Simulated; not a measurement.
# Atoms in AgF

AgF, cubic, space group F4̄3m (No. 216), with a = 5.322 Å. This is the relaxed structure, by PBEsol.

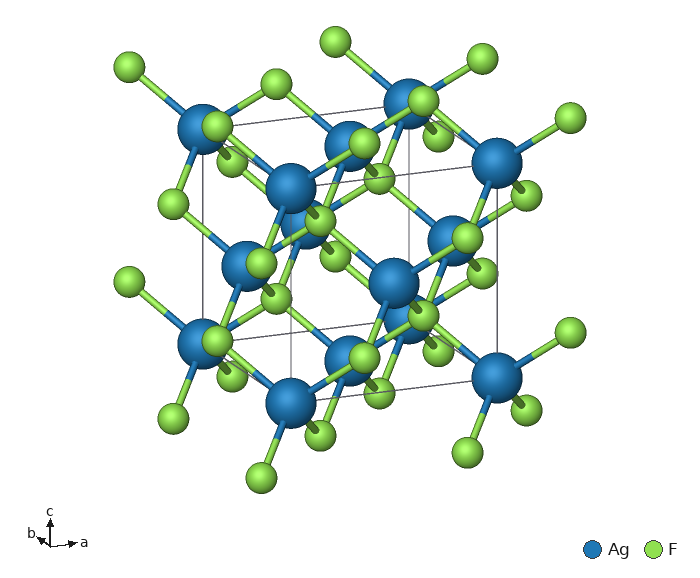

Thin lines mark the conventional cell. Atoms beyond the cell are drawn where they complete the neighbours of those inside.

Around each Ag lie four F, at the corners of a regular tetrahedron, 2.30 Å away. The AgF₄ tetrahedra share corners with one another. Each F is bound to four Ag. Taken together, the bonds run through the whole crystal in three dimensions.

With 4 formula units in a cell of 150.7 Å³ the density is 5.59 g/cm³. The structure was constructed for the calculation and doesn't come from an experiment.

Measured cost: 2.5 s on 4 threads of Arm Neoverse V2, shared host (cell relaxation, PBEsol, AgF, 2 atoms, k-mesh 12×12×12, cutoff 420 eV).
